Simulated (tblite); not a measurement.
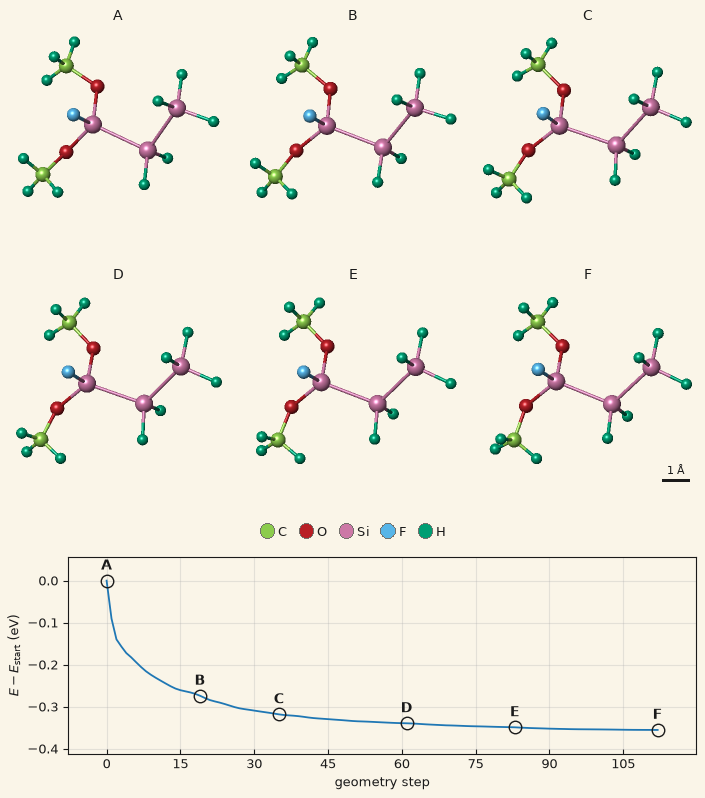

Frames of a relaxation of C2H11FO2Si3, marked on the history of the run. A ball-and-stick model, seen at a tilt.

Level of theory: tblite 0.8.0, GFN2-xTB geometry optimisation, gas phase. 

> Describe the path.

The energy falls by 0.355 eV in 112 geometry steps. The atom that moves furthest after the best rigid fit is an H atom (0.92 Å). By element the largest moves are H 0.92 Å, O 0.53 Å, Si 0.33 Å, F 0.33 Å, C 0.26 Å. Among the contacts that change: O–Si 1.660 → 1.607 Å, Si–Si 2.305 → 2.273 Å, Si–Si 2.286 → 2.315 Å, C–O 1.426 → 1.399 Å. Among the angles between lasting bonds that change: Si–Si–Si 103.5° → 115.9°, C–O–Si 118.2° → 130.3°, Si–O–C 118.0° → 128.4°. Among other motions, groups turn about O–Si by about 40°. From step 0 to 19: O and H atoms move most (0.23 Å), energy −0.274 eV. From step 19 to 35: an H atom moves most (0.25 Å), energy −0.044 eV. From step 35 to 61: an H atom moves most (0.23 Å), energy −0.021 eV. From step 61 to 83: H atoms move most (0.24 Å), energy −0.010 eV. From step 83 to 112: an H atom moves most (0.21 Å), energy −0.006 eV.

```tsv
step	E − E(0), eV
0	0.0000
1	-0.0905
2	-0.1397
3	-0.1568
4	-0.1723
5	-0.1825
6	-0.1942
7	-0.2055
8	-0.2157
9	-0.2240
10	-0.2312
15	-0.2607
21	-0.2842
26	-0.3009
31	-0.3110
37	-0.3206
42	-0.3270
48	-0.3321
53	-0.3355
58	-0.3383
64	-0.3413
69	-0.3443
74	-0.3463
80	-0.3482
85	-0.3502
91	-0.3525
96	-0.3537
101	-0.3542
107	-0.3550
112	-0.3553
```

Cost: the GFN2-xTB geometry optimisation behind this (19 atoms in its input) needed 1.9 s on one thread of Arm Neoverse N1, with a peak memory of 0.18 GiB. The host was shared with other jobs.
